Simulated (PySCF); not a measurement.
# C7H10O2 (SMILES CCOC1=COC=CC1): what the fields show

Input file:

```
{"job": {"kind": "nmr", "xc": "PBE0", "basis": "pcSseg-1"}, "charge": 0, "multiplicity": 1}
C     -3.227906    -0.394634     0.398305
C     -1.966806     0.198298    -0.210622
O     -0.853596    -0.405194     0.415247
C      0.394917    -0.022102     0.023443
C      0.672345     0.883847    -0.910552
O      1.949877     1.247970    -1.282401
C      2.963193     0.622614    -0.632739
C      2.817724    -0.293512     0.312748
C      1.470349    -0.756155     0.783700
H     -3.250161    -0.201808     1.467330
H     -3.247329    -1.469328     0.239410
H     -4.104732     0.050670    -0.063134
H     -1.935665     0.004669    -1.291974
H     -1.938870     1.285345    -0.051695
H     -0.056053     1.434867    -1.480986
H      3.921241     0.971368    -0.988580
H      3.684873    -0.736253     0.773220
H      1.345974    -0.575139     1.858522
H      1.350821    -1.836270     0.633294
```

Run with:

```sh
OMP_NUM_THREADS=1 python probes_run.py task.json out
```

Geometry: GFN2-xTB.

These are results of PBE0/pcSseg-1, SCF density, gas phase, non-relativistic in PySCF, not measurements.

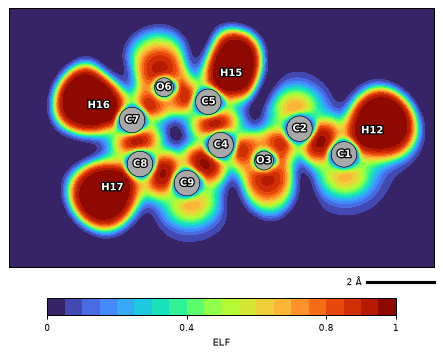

Figure 1. ELF on the plane of atoms C4, C9 and C8. Grey discs cover the atomic cores.

**What does the map show?**

- The plane passes through C, O and H nuclei.
- C–C (1.32 Å): the ELF peaks at about 0.90 between the atoms; a multiple bond.
- C–O (1.36 Å): the ELF peaks at about 0.90 between the atoms; a shared but strongly polarised pair.
- C–H (1.08 Å): the ELF climbs to about 1 towards the hydrogen, as it does in any bond to H (an ordinary covalent bond to hydrogen).
- C–O (1.41 Å): the ELF peaks at about 0.90 between the atoms, as expected for a polar covalent bond.
- C–C (1.50 Å): the ELF peaks at about 0.95 between the atoms (localised, covalent bonding).
- The ELF also peaks beside O3 and O6, away from the bonds: lone-pair regions.

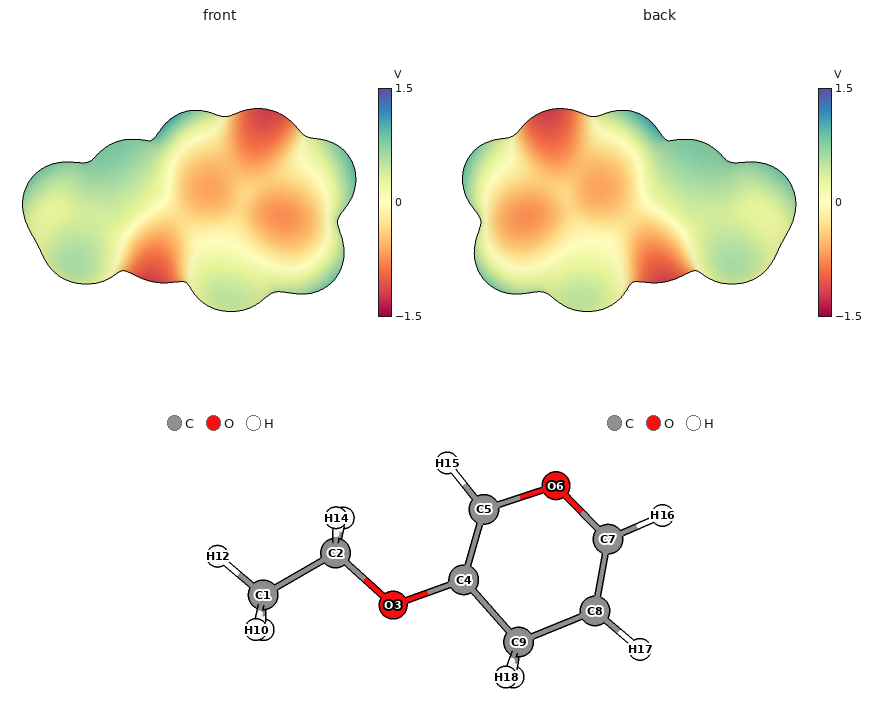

Figure 2. The electrostatic potential painted on the density surface at 0.002 e/bohr³, seen from the front and from behind; the colour scale runs from red (negative) to blue (positive). The bare structure is drawn below in the same view.

**Describe the electrostatic potential map.**

The most negative region (about −1.2 V) lies over O3 and O6, the most positive (about +1.0 V) over H15.

Time and hardware: the PBE0/pcSseg-1 NMR shielding run behind this (19 atoms in its input) took 39 s of wall time on one thread of Arm Neoverse V2, with a peak memory of 0.9 GiB. The host was shared, so the time is rough.
